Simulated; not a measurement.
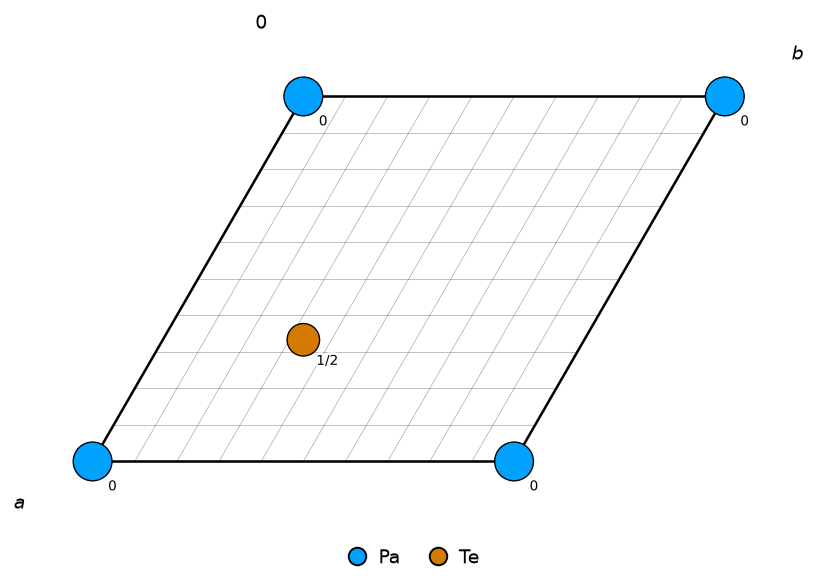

Plan of a unit cell projected along c (a down the page, b across); the numbers are heights as fractions of c, and atoms on the cell's edges are repeated. The grid marks tenths of a and b. Source: the input geometry of an electronic-structure calculation (not necessarily at equilibrium); the starting structure was generated, so it need not be a known form of this composition. The drawing is computed from the coordinates (standard cell, symmetry found to 0.002 Å).

a = 4.255 Å, b = 4.255 Å, c = 4.152 Å, α = 90.00°, β = 90.00°, γ = 120.00°.

### What does the cell contain?

1 Pa, 1 Te: PaTe, Z = 1.

### Which space group?

No. 187, P-6m2, primitive hexagonal.

### Give the independent sites, coordinates to two places.

```tsv
atom	site	symmetry	x	y	z
Pa	1a	-6m2	0.00	0.00	0.00
Te	1f	-6m2	0.67	0.33	0.50
```

Time and hardware: the PBE single point behind this (2 atoms in its input) took 17 s of wall time on 2 threads (processor not recorded). The program was a development build.
